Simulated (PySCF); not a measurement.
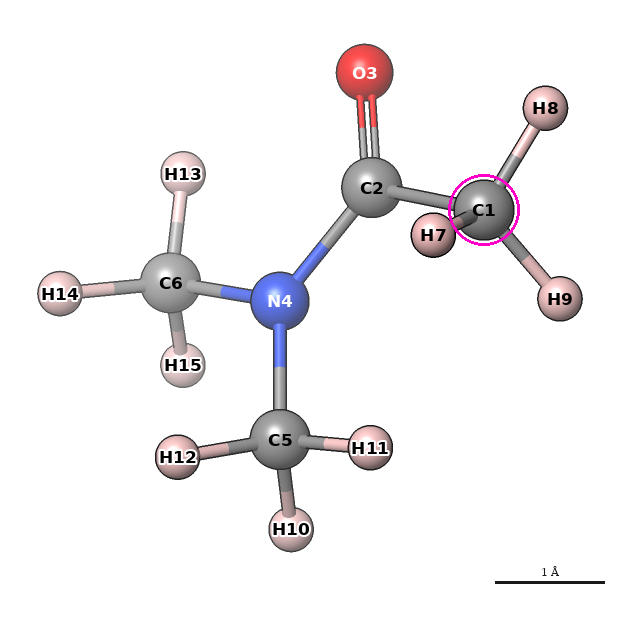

Orthographic view. Atoms fade into the background with distance from the viewer. The geometry was computed by an optimisation with PBE0-D3(BJ)/def2-SVP. No frequency run is at hand to confirm it as a minimum.

Name the neighbours of the circled atom.

Answer. The circled atom is C1; it is bonded to C2, H7, H8, H9.

Of C1 and C2, which is nearer the viewer?

Answer. C1; the bond to C2 points away from the viewer, so it looks shorter than its 1.51 Å.

Which atom is nearest the viewer?

Answer. H7, 2.0 Å in front of the mean position.

What is the shortest path along bonds from the circled atom to H12?

Answer. C1–C2–N4–C5–H12, 4 bonds; through space the two are 3.62 Å apart.

Run time: the PBE0-D3(BJ)/def2-SVP geometry optimisation behind this (15 atoms in its input) took 70 s on one thread (processor not recorded).
